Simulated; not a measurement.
## Pd(111) + 2 layers Ag(111) / 4.0 Å vacuum / Pd(111): current against voltage

How does Pd(111) + 2 layers Ag(111) / 4.0 Å vacuum / Pd(111) conduct as the bias rises, and where does the voltage fall?

Main program and level: unnamed code; plane-wave DFT, PBE, PAW files; density and current solved under bias between two reservoirs (Landauer), atoms on ideal sites; PAW set soft_1.

### Step 1. The structure

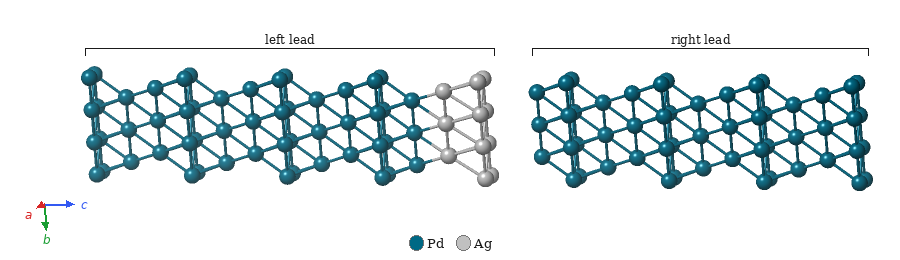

Start, viewed from the side, with the c axis across the page; palladium blue, silver light grey. 1×3×1 cells are drawn. Some periodic images of atoms are drawn too.

The cell holds 24 atoms: 22 Pd and 2 Ag. Its edges and angles: a = 2.751 Å, b = 2.751 Å, c = 67.944 Å, α = 90.0°, β = 90.0°, γ = 120.0°. It derives from Pd and Ag. Regions: left lead, 13 atoms (11 Pd and 2 Ag); right lead, 11 atoms (11 Pd). Vacuum lies along c.

### Step 2. Under bias

The density is solved on a 8×8 mesh with one point along the slab's normal, since vacuum closes the cell; the transmission takes a finer 18×18 mesh, because tunnelling weighs small parts of the zone. The current is taken at 300 K, and the energy step of 0.036 eV resolves that Fermi function; the density is filled with the wider smearing of 0.1 eV, which the coarser mesh needs. The outer part of each lead acts as a reservoir. Both signs of the bias are run because the two electrodes differ.

File input.yaml:

```yaml
crystal:
  lattice:
    - [2.7505039575, 0.0, 0.0]
    - [-1.3752519787, 2.3820063004, 0.0]
    - [0.0, 0.0, 67.9435551365]
  atoms:
    - { symbol: Pd, position: [0.0, 0.0, 0.103026696] }
    - { symbol: Pd, position: [0.3333333333, 0.6666666667, 0.1360802663] }
    - { symbol: Pd, position: [0.6666666667, 0.3333333333, 0.1691338366] }
    - { symbol: Pd, position: [0.0, 0.0, 0.2021874069] }
    - { symbol: Pd, position: [0.3333333333, 0.6666666667, 0.2352409773] }
    - { symbol: Pd, position: [0.6666666667, 0.3333333333, 0.2682945476] }
    - { symbol: Pd, position: [0.0, 0.0, 0.3013481179] }
    - { symbol: Pd, position: [0.3333333333, 0.6666666667, 0.3344016882] }
    - { symbol: Pd, position: [0.6666666667, 0.3333333333, 0.3674552585] }
    - { symbol: Pd, position: [0.0, 0.0, 0.4005088288] }
    - { symbol: Pd, position: [0.3333333333, 0.6666666667, 0.4335623991] }
    - { symbol: Ag, position: [0.6666666667, 0.3333333333, 0.4692478572] }
    - { symbol: Ag, position: [0.0, 0.0, 0.5075652031] }
    - { symbol: Pd, position: [0.6666666667, 0.3333333333, 0.5664376009] }
    - { symbol: Pd, position: [0.0, 0.0, 0.5994911712] }
    - { symbol: Pd, position: [0.3333333333, 0.6666666667, 0.6325447415] }
    - { symbol: Pd, position: [0.6666666667, 0.3333333333, 0.6655983118] }
    - { symbol: Pd, position: [0.0, 0.0, 0.6986518821] }
    - { symbol: Pd, position: [0.3333333333, 0.6666666667, 0.7317054524] }
    - { symbol: Pd, position: [0.6666666667, 0.3333333333, 0.7647590227] }
    - { symbol: Pd, position: [0.0, 0.0, 0.7978125931] }
    - { symbol: Pd, position: [0.3333333333, 0.6666666667, 0.8308661634] }
    - { symbol: Pd, position: [0.6666666667, 0.3333333333, 0.8639197337] }
    - { symbol: Pd, position: [0.0, 0.0, 0.896973304] }
kpoints:
  mp_grid: { grid: [8, 8, 1] }
hamiltonian:
  xc: pbe
  pseudopotentials: { kind: paw, paw: { folder: soft_1 } }
scf:
  occupations: { method: fermi_dirac, width: 0.1 }
  max_iter: 80
output:
  current_voltage:
    leads: [[4, 5], [17, 18]]
    bias: [0.5, -0.5, 1.0, -1.0]
    kmesh: [18, 18]
    de: 0.036
    electrode_ends: [12, 13]
  write_potential: true
  write_density: true
  volumetric_format: npy
  elf: true
```

Run with:

```
dft run input.yaml --threads 4 --pin off --max-ram 15360MiB --backend cpu --events-out ev --progress --plain --runs-dir out
```

Numbers of over 12 decimals in the logs are rounded to 6 here.

The program printed:

```text
Engine: dft, aarch64-unknown-linux-gnu
Pseudopotentials: kind: paw
Pseudopotential: Pd, paw, valence charge 18, recommended cutoff 420 eV (normal), soft_1/Pd.paw
Pseudopotential: Ag, paw, valence charge 19, recommended cutoff 420 eV (normal), soft_1/Ag.paw
Functional definition: PBE
  parameter kappa = 0.804
  parameter beta = 0.066725
  exchange = pbe_x(kappa = kappa, mu = beta*pi^2/3)
  correlation = pbe_c(beta = beta)
Crystal: 24 atoms, lattice volume = 445.147 Å³
Basis set: ecut = 420 eV, 8705 PW (Γ)
Bands: 261, of which v1, the nominal top of the filled ones, is band 217 counted from 1 (216 counted from 0)
Symmetry: 6 space group operations
Space group: P3m1 (ITA 156), of the structure as read, at distance tolerance 7.6e-5 Å
k-points: 10 of 64 (time reversal used)
Non-local potential: Pd, projectors of the file, l = 0: 2, l = 1: 2, l = 2: 2, l = 3: 1
Non-local potential: Ag, projectors of the file, l = 0: 3, l = 1: 2, l = 2: 2, l = 3: 1
PAW form: soft (Blöchl's): semilocal exchange-correlation on the pseudo side does not see the compensation charge
PAW one-centre angular grid: Pd, 590 points (default); XC on 64 Gauss nodes
PAW one-centre angular grid: Ag, 590 points (default); XC on 64 Gauss nodes
Initial wavefunctions: pseudopotential atomic-orbital guess
Functional: x = pbe(κ = 0.804, μ = 0.219515), c = pbe(β = 0.066725)
SCF iter   1: F=—  HF=-168605.716228 eV  |F-HF|=—  |Δ(HF+E_count)|=         —  Δρ=1.41e-1  dr2=2.80e2  ethr=3.10e-3  ⟨swp⟩=5.5  Hψ=9075  notcnv=0  defer=129
preconditioner: auto → LDOS  [metal: Δε(μ)=0.011 eV  Ē_g=8.011 eV  σ=0.100 eV  W_gap=0.03  n_scr=148 (ndim 8)  ℏωp=27.4 eV  f_vac=0.187  D(μ)=46.81/eV (n_scr^D=544)  β→1.0]
SCF iter   2: F=—  HF=-168611.203826 eV  |F-HF|=—  |Δ(HF+E_count)|=    5.49e0  Δρ=1.65e-1  dr2=1.37e2  ethr=3.10e-3  ⟨swp⟩=3.0  Hψ=6740  notcnv=0  defer=206
SCF iter   3: F=—  HF=-168583.577274 eV  |F-HF|=—  |Δ(HF+E_count)|=    2.76e1  Δρ=1.34e-2  dr2=2.68e0  ethr=3.10e-3  ⟨swp⟩=2.3  Hψ=5370  notcnv=0  defer=264
SCF iter   4: F=—  HF=-168583.537894 eV  |F-HF|=—  |Δ(HF+E_count)|=   3.94e-2  Δρ=4.42e-3  dr2=2.53e-1  ethr=6.18e-4  ⟨swp⟩=2.4  Hψ=4062  notcnv=0  defer=240
SCF iter   5: F=—  HF=-168583.534186 eV  |F-HF|=—  |Δ(HF+E_count)|=   3.71e-3  Δρ=2.26e-3  dr2=5.94e-2  ethr=5.82e-5  ⟨swp⟩=2.2  Hψ=3756  notcnv=0  defer=240
SCF iter   6: F=—  HF=-168583.533773 eV  |F-HF|=—  |Δ(HF+E_count)|=   4.13e-4  Δρ=8.22e-4  dr2=1.73e-2  ethr=1.37e-5  ⟨swp⟩=2.0  Hψ=3580  notcnv=0  defer=240
SCF iter   7: F=—  HF=-168583.533915 eV  |F-HF|=—  |Δ(HF+E_count)|=   1.42e-4  Δρ=4.14e-4  dr2=3.97e-3  ethr=3.98e-6  ⟨swp⟩=2.0  Hψ=3380  notcnv=0  defer=240
SCF iter   8: F=—  HF=-168583.533735 eV  |F-HF|=—  |Δ(HF+E_count)|=   1.80e-4  Δρ=1.68e-4  dr2=6.16e-4  ethr=9.14e-7  ⟨swp⟩=2.0  Hψ=3428  notcnv=0  defer=240
SCF iter   9: F=—  HF=-168583.533761 eV  |F-HF|=—  |Δ(HF+E_count)|=   2.57e-5  Δρ=7.63e-5  dr2=1.40e-4  ethr=1.42e-7  ⟨swp⟩=2.0  Hψ=3108  notcnv=0  defer=240
SCF iter  10: F=—  HF=-168583.533760 eV  |F-HF|=—  |Δ(HF+E_count)|=   5.26e-7  Δρ=3.17e-5  dr2=1.86e-5  ethr=3.21e-8  ⟨swp⟩=1.7  Hψ=2995  notcnv=0  defer=240
SCF iter  11: F=—  HF=-168583.534092 eV  |F-HF|=—  |Δ(HF+E_count)|=   3.32e-4  Δρ=1.20e-5  dr2=3.01e-6  ethr=4.28e-9  ⟨swp⟩=1.4  Hψ=2640  notcnv=0  defer=240
SCF iter  12: F=—  HF=-168583.534092 eV  |F-HF|=—  |Δ(HF+E_count)|=   2.13e-8  Δρ=5.92e-6  dr2=8.69e-7  ethr=6.94e-10  ⟨swp⟩=1.5  Hψ=2687  notcnv=0  defer=240
SCF iter  13: F=—  HF=-168583.534092 eV  |F-HF|=—  |Δ(HF+E_count)|=   8.50e-9  Δρ=2.55e-6  dr2=1.11e-7  ethr=2.00e-10  ⟨swp⟩=1.5  Hψ=2613  notcnv=0  defer=240
SCF iter  14: F=-168583.534092 eV  HF=-168583.534092 eV  |F-HF|=1.41e-8  |Δ(HF+E_count)|=   1.19e-9  Δρ=9.97e-7  dr2=1.41e-8  ethr=2.30e-11  ⟨swp⟩=12.2  Hψ=10586  notcnv=0
SCF 1 converged in 14 iterations: F = -168583.534092 eV  dr2 = 1.41e-8
[...]
bias +0 V, iteration  1: dr2 1.92e-1 eV, mean Fermi level 14.6716 eV
bias +0 V, iteration  2: dr2 4.78e-3 eV, mean Fermi level 14.6676 eV
bias +0 V, iteration  3: dr2 2.64e-3 eV, mean Fermi level 14.6740 eV
bias +0 V, iteration  4: dr2 2.81e-4 eV, mean Fermi level 14.6717 eV
bias +0 V, iteration  5: dr2 3.87e-5 eV, mean Fermi level 14.6722 eV
bias +0 V, iteration  6: dr2 7.18e-6 eV, mean Fermi level 14.6724 eV
bias +0 V, iteration  7: dr2 1.02e-6 eV, mean Fermi level 14.6723 eV
bias +0 V, iteration  8: dr2 1.94e-7 eV, mean Fermi level 14.6722 eV
bias +0 V, iteration  9: dr2 2.51e-8 eV, mean Fermi level 14.6722 eV
bias +0.5 V, iteration  1: dr2 2.45e3 eV, mean Fermi level 14.7207 eV
bias +0.5 V, iteration  2: dr2 4.88e2 eV, mean Fermi level 14.6584 eV
bias +0.5 V, iteration  3: dr2 4.86e0 eV, mean Fermi level 14.6726 eV
bias +0.5 V, iteration  4: dr2 1.19e0 eV, mean Fermi level 14.6634 eV
bias +0.5 V, iteration  5: dr2 8.92e-3 eV, mean Fermi level 14.6620 eV
[...]
bias -1 V, iteration 19: dr2 1.92e-6 eV, mean Fermi level 14.6860 eV
bias -1 V, iteration 20: dr2 9.71e-7 eV, mean Fermi level 14.6860 eV
bias -1 V, iteration 21: dr2 4.23e-7 eV, mean Fermi level 14.6860 eV
bias -1 V, iteration 22: dr2 1.84e-7 eV, mean Fermi level 14.6860 eV
bias -1 V, iteration 23: dr2 6.85e-8 eV, mean Fermi level 14.6860 eV
transmission: 137 of 1369 steps passed
transmission: 274 of 1369 steps passed
[...]
transmission: 1443 of 1443 steps passed
WARN: The output density's exchange-correlation potential varies sharply where the density is thin. Do not read a vacuum level from v_tot or v_xc, or from such a field of the output density. On a cell that repeats whose density bears no net charge and no dipole along the vacuum's axis use v_es (v_loc + v_h of the components); under efield.dipole_correction with no amplitude use v_es + v_field, which holds any externa [...]
SCF converged after 14 iterations
Free energy (F): -168583.534092 eV
Harris-Foulkes:  -168583.534092 eV  (|F-HF|=1.41e-8)
Internal energy: -168582.164263 eV  (E = F + TS)
E sigma→0 (E₀):  -168582.849178 eV
Entropy (-TS):   -1.369829 eV (-57.076 meV/atom)
Fermi energy:    14.667768 eV
--- Per-component energies (eV) ---
  E_band       = -5604.087768
  E_kinetic    = 10811.637059
  E_local      = -805949.087642  (includes V_loc(G=0)·N_el)
  E_nonlocal   = 8220.295528
  E_hartree    = 397979.718455
  E_xc         = -3366.502117
  E_vxc        = -4257.867671  (∫ρ·V_xc dr)
  E_paw        = -91751.213617  (= ΣΔE_a)
  E_vpaw       = -10388.493999  (= ΣTr[D̂ρ^β])
  E_aug_tail   = 0.006067  (compensation charges beyond the density's cutoff)
  E_ewald      = 315472.982003
  E_smearing   = -1.369829  (= −TS)
  E_closure    = 0.000000  (closes the sum)
  Σ components = -168583.534092   (vs F -168583.534092, Δ=0.00e0)
--- Band table (eV; the first three rows and the last of 10) ---
  k-point 0: bands = [... 213 lower, 13.6959, 13.7731, 13.8820, 13.8820, 13.9214, 13.9214, 14.1208, 14.1208, ... 40 higher]
  k-point 1: bands = [... 213 lower, 13.6108, 13.6869, 13.7111, 13.7357, 13.8586, 13.9099, 13.9434, 13.9889, ... 40 higher]
  k-point 2: bands = [... 213 lower, 13.8597, 13.8722, 13.9077, 13.9755, 13.9958, 14.1265, 14.1754, 14.2040, ... 40 higher]
  k-point 9: bands = [... 213 lower, 14.6080, 14.6174, 14.6202, 18.2361, 18.6074, 19.4854, 19.4878, 19.5269, ... 40 higher]
--- Current–voltage curve ---
  leads      : [4, 5] from 7.00 to 29.46 and [17, 18] from 38.49 to 60.94 Å, reservoirs outside 21.29 and 46.65
  electrodes : end at 34.49 and 38.49 Å
  density    : 294 bands, filled at a thermal energy of 1.000e-1 eV; current at 300 K
  bias (V)   current (A)   every other point   every other energy   edges, levels   drop (V)   electrons moved   misfit (meV)   iterations
        +0      0.0000e0            0.0000e0             0.0000e0        0.0000e0     +0.000            0.00e0           26.4   9
      +0.5     8.5117e-6           9.2220e-6            8.5176e-6       9.8513e-9     +0.466           6.85e-3           25.4   14
      -0.5    -9.9601e-6          -1.0013e-5           -9.9933e-6       1.9907e-7     -0.457          -5.97e-3           28.3   10
        +1     1.6470e-5           1.6790e-5            1.6492e-5       5.0000e-8     +0.930           1.39e-2           26.3   20
        -1    -2.0113e-5          -2.0068e-5           -2.0115e-5       6.1180e-9     -0.909          -1.03e-2           29.9   23
  At 0 V the conductance is 2.1944e-5 S, 3.3494e14 S/m².
```

Elapsed: 21 min, on 4 threads of Arm Neoverse V1, shared host; peak memory 3.5 GiB.

Numbers from this step:

| Quantity | Value |
| --- | --- |
| free energy | -168583.5341 eV |
| energy at zero smearing | -168582.8492 eV |
| Fermi energy | 14.67 eV |
| conductance at 0 V | 3.35e14 S/m² |
| conductance at 0 V per cell | 0.2832 G₀ |
| current at 0.5 V | 8.51e-6 A |
| voltage drop at 0.5 V | 0.4656 V |
| current at -0.5 V | -9.96e-6 A |
| voltage drop at -0.5 V | -0.4570 V |
| current at 1 V | 1.65e-5 A |
| voltage drop at 1 V | 0.9300 V |
| current at -1 V | -2.01e-5 A |
| voltage drop at -1 V | -0.9094 V |
| cell area | 6.552 Å² |
| I/V at the lowest positive bias, per cell | 0.2197 G₀ |

Cell area 6.552 Å². The current through one cell, I by bias:

| bias (V) | current through one cell, I (μA) |
| --- | --- |
| -1.000 | -20.1 |
| -0.500 | -9.96 |
| 0.000 | 0 |
| 0.500 | 8.51 |
| 1.000 | 16.5 |

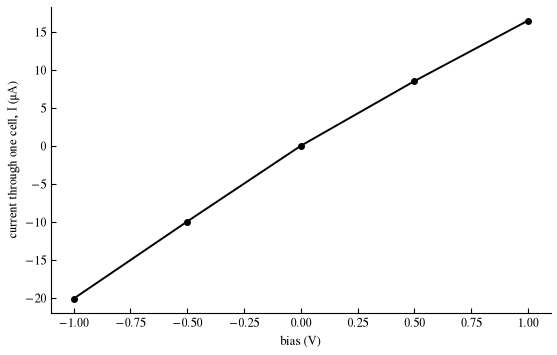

Current through one cell, I, plotted against bias.

Curves for up to five of the biases; the window between the two Fermi levels is ±V/2. Table of transmission per spin, zone mean by energy, zero at the mean Fermi level; read off at these points:

| energy (eV) | 0 V | 0.5 V | -0.5 V | 1 V | -1 V |
| --- | --- | --- | --- | --- | --- |
| -0.60 | - | - | - | 0.159 | 0.223 |
| -0.43 | - | 0.222 | 0.230 | 0.202 | 0.271 |
| -0.40 | - | 0.206 | 0.240 | 0.193 | 0.282 |
| -0.25 | 0.265 | 0.230 | 0.313 | 0.187 | 0.237 |
| -0.20 | 0.268 | 0.221 | 0.283 | 0.194 | 0.230 |
| -0.04 | 0.322 | 0.211 | 0.260 | 0.213 | 0.262 |
| 0.00 | 0.286 | 0.212 | 0.258 | 0.223 | 0.265 |
| 0.07 | 0.234 | 0.216 | 0.265 | 0.226 | 0.271 |
| 0.20 | 0.234 | 0.226 | 0.239 | 0.228 | 0.274 |
| 0.40 | - | 0.261 | 0.231 | 0.245 | 0.246 |
| 0.60 | - | - | - | 0.255 | 0.233 |

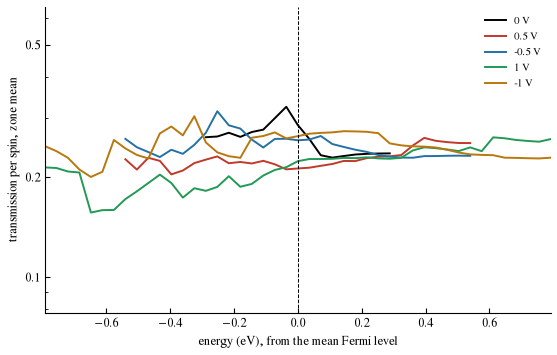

Transmission per spin, zone mean against energy.

Open channels of the leads at 0 V, zone mean against energy, zero at the Fermi level:

| energy (eV) | channels left | channels right |
| --- | --- | --- |
| -0.288 | 1.98 | 1.98 |
| -0.252 | 2.13 | 2.13 |
| -0.216 | 2.02 | 2.02 |
| -0.180 | 1.94 | 1.94 |
| -0.144 | 1.83 | 1.83 |
| -0.108 | 1.81 | 1.78 |
| -0.072 | 1.59 | 1.59 |
| -0.036 | 1.43 | 1.43 |
| 0.000 | 1.30 | 1.30 |
| 0.036 | 1.02 | 1.02 |
| 0.072 | 1.04 | 1.04 |
| 0.108 | 0.910 | 0.910 |
| 0.144 | 0.910 | 0.910 |
| 0.180 | 0.818 | 0.781 |
| 0.216 | 0.651 | 0.651 |
| 0.252 | 0.605 | 0.531 |
| 0.288 | 0.485 | 0.485 |

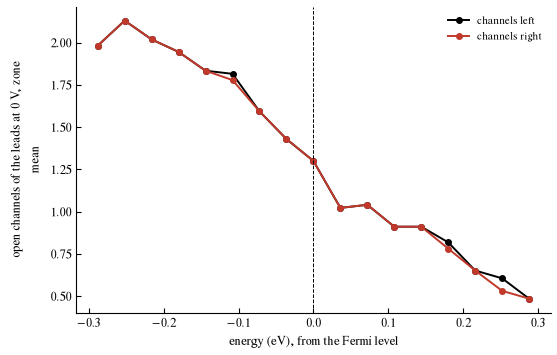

Open channels of the leads at 0 V, zone mean, plotted against energy.

The Hartree potential energy less that at 0 V, planar mean by z:

| z (Å) | 0.5 V (eV) | -0.5 V (eV) | 1 V (eV) | -1 V (eV) |
| --- | --- | --- | --- | --- |
| 0 | -0.0132 | 0.00735 | -0.0226 | 0.0153 |
| 5 | 0.210 | -0.214 | 0.422 | -0.428 |
| 10 | 0.238 | -0.237 | 0.476 | -0.479 |
| 15 | 0.226 | -0.225 | 0.451 | -0.452 |
| 20 | 0.224 | -0.220 | 0.447 | -0.446 |
| 25 | 0.235 | -0.230 | 0.468 | -0.462 |
| 30 | 0.201 | -0.197 | 0.398 | -0.406 |
| 35 | 0.135 | -0.116 | 0.269 | -0.160 |
| 40 | -0.237 | 0.230 | -0.475 | 0.442 |
| 45 | -0.251 | 0.248 | -0.501 | 0.486 |
| 50 | -0.252 | 0.249 | -0.505 | 0.492 |
| 55 | -0.252 | 0.251 | -0.504 | 0.496 |
| 60 | -0.259 | 0.259 | -0.519 | 0.512 |
| 65 | -0.146 | 0.142 | -0.288 | 0.282 |

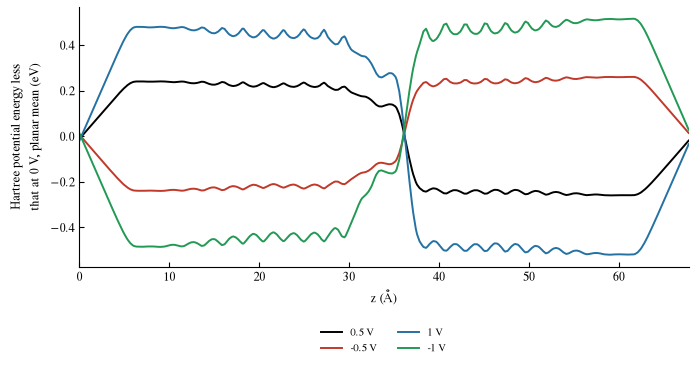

Hartree potential energy less that at 0 V, planar mean against z.

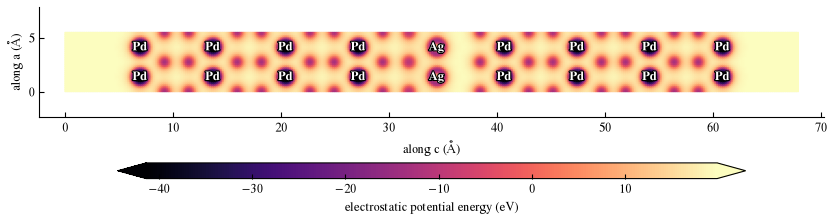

Electrostatic potential energy in the ca plane at fractional y = 1.000, with atoms of Pd and Ag within 0.2 Å of it. With pseudopotentials it is smooth inside the atoms' cores, unlike the true potential. The map starts off the cell's origin, so that atoms lie inside it.

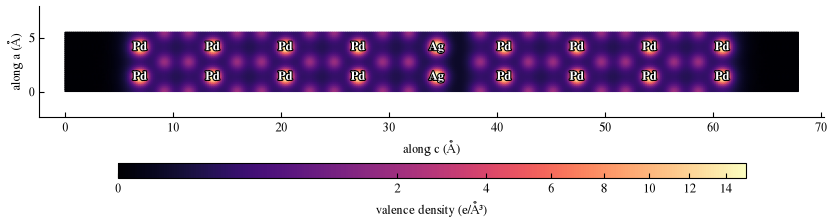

Valence density in the ca plane at fractional y = 1.000, with atoms of Pd and Ag within 0.2 Å of it. It is the smooth field of the valence electrons, not physical close to the nuclei. The map starts off the cell's origin, so that atoms lie inside it. The colour scale is stretched toward low values.

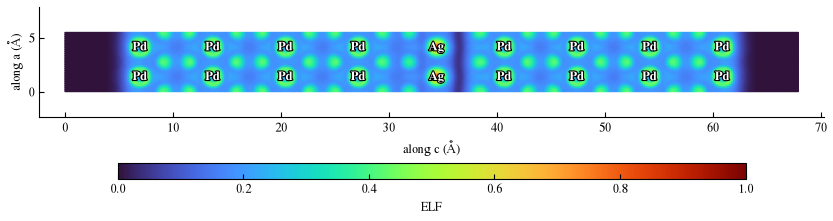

ELF in the ca plane at fractional y = 1.000, with atoms of Pd and Ag within 0.2 Å of it. It is the smooth field of the valence electrons, not physical close to the nuclei. The map starts off the cell's origin, so that atoms lie inside it.

The biased cycles converged, and the potential of a lead differs from one period to the next by at most 30 meV, within some hundredths of an eV as wanted.

By hand: at 1 V the transmission averages 0.213 per spin between −V/2 and V/2, so I ≈ G0 T V = 7.748×10⁻⁵ S × 0.213 × 1 V = 1.7e-5 A, against 1.6e-5 A from the program's sum.

### Step 3. Slope of the curve

This step: plane-wave DFT, PBE, PAW files; density and current solved under bias between two reservoirs (Landauer), differences of the sweep; PAW set soft_1.

dI/dV by differences against bias:

| bias (V) | dI/dV by differences (G0 a cell) |
| --- | --- |
| -0.750 | 0.262 |
| -0.250 | 0.257 |
| 0.250 | 0.220 |
| 0.750 | 0.205 |

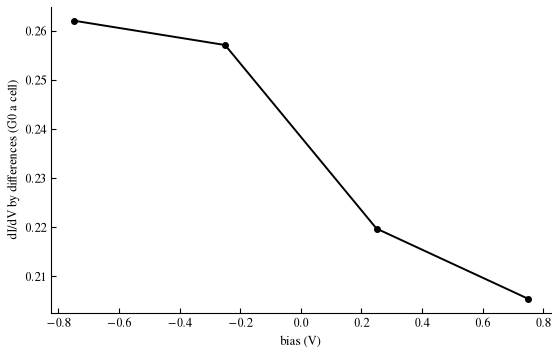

dI/dV by differences, plotted against bias.

Rectification, by row:

| \|V\| (V) | I(+V) / \|I(-V)\| |
| --- | --- |
| 0.5 | 0.8546 |
| 1 | 0.8189 |

### Step 4. Outcome

```json
{
 "conductance at 0 V": "3.3e14 S/m²",
 "current density at -1 V": "-3.07e14 A/m²",
 "current density at -0.5 V": "-1.52e14 A/m²",
 "current density at 0.5 V": "1.30e14 A/m²",
 "current density at 1 V": "2.51e14 A/m²",
 "voltage drop at 1 V": "0.930 V"
}
```

The junction passes 2.5e14 A/m² at 1 V and has a conductance of 3.3e14 S/m² at 0 V. With 0.28 G0 per surface cell the junction lies between tunnelling and contact. 93.0 % of the bias falls between the cuts in the two leads at 1 V, the rest at the reservoirs. From 0.5 to 1 V in size, I/V changes by a factor of 0.97 on the positive branch (near linear) and 1.0 on the negative one (near linear). The conductance at 0 V is 1.3 times I/V at 0.5 V: the 0 V transmission averaged over ±0.25 eV is 0.26; the step from there to 0.22 is the change of the transmission under bias. At ±1 V the current is 1.2 times larger when the upper lead has the higher Fermi level, and the half mesh gives the same sense (1.2). On every other k-point the current differs by up to 8.3 % (at 0.5 V), a sign, though no proof, that the mesh serves. Ag(111) is compressed by 4.8 % in plane to fit Pd(111), at its own atomic volume.

[Logs are printed without paths, hosts, clocks, repeated set-up lines and the standing remarks that a program may print on its own settings, such as how far it seeks lower states.]

[Hosts, paths, dates, database ids (printed as entryN), source tags and the programs' standing remarks are cut or masked in the printed files.]
